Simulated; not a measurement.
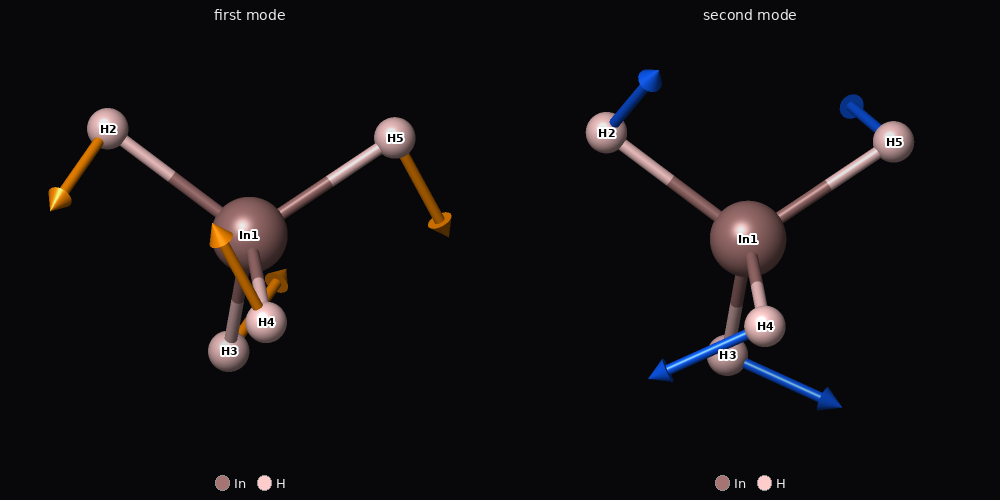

The system is H₄In, spin multiplicity 2; the picture shows the reference structure; its two panels give the patterns of the first and the second mode as arrows. 
- First axis: normal mode 4 (644 cm⁻¹, of the parent). Second axis: normal mode 5 (645 cm⁻¹, of the parent).
- Nothing is relaxed (straight displacements along the two mass-weighted modes).
- Grid: 15 × 15 points; 105 points were computed and 86 follow by symmetry. At 34 points there is no value.
- Points are written as (first, second).
- Energies: kJ/mol, counted from the ion of charge +0 at the geometry of the relaxed parent of charge -1.
- Energies and slopes of some neighbouring points disagree (a jump in structure or state, or too coarse a mesh). Near the degeneracy a single determinant is a rough description.
- Computed with an electronic-structure code, UKS B3LYP-D4/def2-TZVPD.

Its coordinates:

```csv
atom,x (Å),y (Å),z (Å)
In,0.0000,0.0000,0.0000
H,0.0245,-0.0350,1.7909
H,1.6810,-0.0074,-0.6193
H,-0.8359,1.4832,-0.5575
H,-0.8696,-1.4408,-0.6141
```

Range: normal mode 4 (644 cm⁻¹, of the parent) from −1.004 to 1.004 amu½·Å; normal mode 5 (645 cm⁻¹, of the parent) from −1.004 to 1.004 amu½·Å.

Question: What will the energy surface look like?

Answer: The lowest grid point is at (−0.717 amu½·Å, −0.430 amu½·Å), −47.5 kJ/mol from the ion of charge +0 at the geometry of the relaxed parent of charge -1. The same energy is found at (0.717 amu½·Å, −0.430 amu½·Å). Some other grid points that lie below all their computed neighbours, which need not make them true minima: (0.000 amu½·Å, 0.861 amu½·Å) (0.20 kJ/mol higher). The highest grid point, (−1.004 amu½·Å, 1.004 amu½·Å), lies 96.3 kJ/mol above the lowest.

```
second ↓, first →  −1.004  −0.861  −0.717  −0.574  −0.430  −0.287  −0.143  0.000  0.143  0.287  0.430  0.574  0.717  0.861  1.004
            1.004    48.8    23.5     2.4   −14.6   −27.7   −36.9   −42.4  −44.3  −42.4  −36.9  −27.7  −14.6    2.4   23.5   48.8
            0.861    41.6       –    −2.8       –   −31.5       –   −45.6  −47.3  −45.6      –  −31.5      –   −2.8   17.4   41.6
            0.717    37.4    14.3    −4.8   −20.3   −32.1   −40.5   −45.5  −47.1  −45.5  −40.5  −32.1  −20.3   −4.8   14.3   37.4
            0.574    35.2       –    −3.7       –   −29.5   −37.4   −42.1  −43.6  −42.1  −37.4  −29.5      –   −3.7      –   35.2
            0.430    15.9     7.4     0.6   −13.2   −23.7   −31.1   −35.5  −37.0  −35.5  −31.1  −23.7  −13.2    0.6    7.4   15.9
            0.287    −0.8       –   −12.4       –   −14.9       –   −26.0      –  −26.0      –  −14.9      –  −12.4      –   −0.8
            0.143   −14.7   −21.9   −25.2   −24.8   −20.9   −13.7   −13.7  −14.9  −13.7  −13.7  −20.9  −24.8  −25.2  −21.9  −14.7
            0.000   −25.7       –   −35.2       –   −30.4   −23.2   −12.9    0.0  −12.9      –  −30.4  −34.5  −35.2  −32.4  −25.7
           −0.143   −33.6   −39.8   −42.4   −41.5   −37.3   −30.0   −19.8   −6.9  −19.8  −30.0  −37.3  −41.5  −42.4  −39.8  −33.6
           −0.287   −38.2       –   −46.6       –   −41.3   −34.1   −23.9      –  −23.9      –  −41.3      –  −46.6  −44.2  −38.2
           −0.430   −39.6   −45.3   −47.5   −46.5   −42.3   −35.1   −25.1  −12.6  −25.1  −35.1  −42.3  −46.5  −47.5  −45.3  −39.6
           −0.574   −37.4       –   −45.0   −44.0   −39.9   −32.8   −23.0      –  −23.0      –  −39.9  −44.0  −45.0      –  −37.4
           −0.717   −31.6   −36.8   −38.9   −37.9   −33.9   −27.0   −17.5   −5.5  −17.5  −27.0  −33.9  −37.9  −38.9  −36.8  −31.6
           −0.861   −22.0       –   −28.9       –   −24.0   −17.3    −8.0      –   −8.0      –  −24.0      –  −28.9      –  −22.0
           −1.004    −8.5   −13.1   −14.8   −13.8   −10.0    −3.5     5.6   17.0    5.6   −3.5  −10.0  −13.8  −14.8  −13.1   −8.5
```

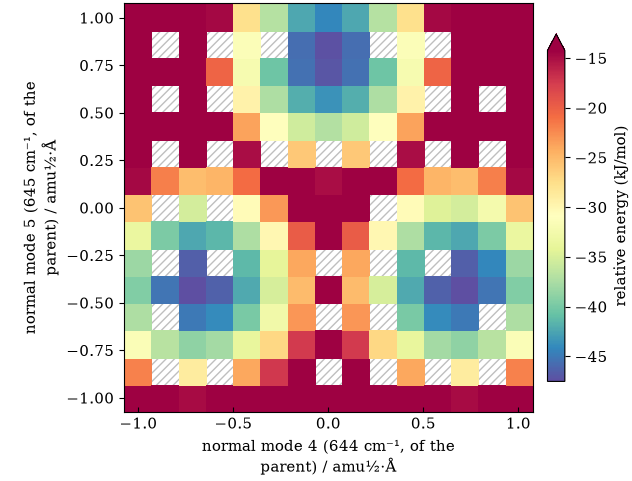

In the figure: one coloured cell a grid point, one colour for all values above the top of the scale, hatched blanks where no value was computed.

The whole map (105 points run) took 14 min on 1 thread of AMD EPYC 7R43 64-Core Processor (Zen 3), on a shared host.
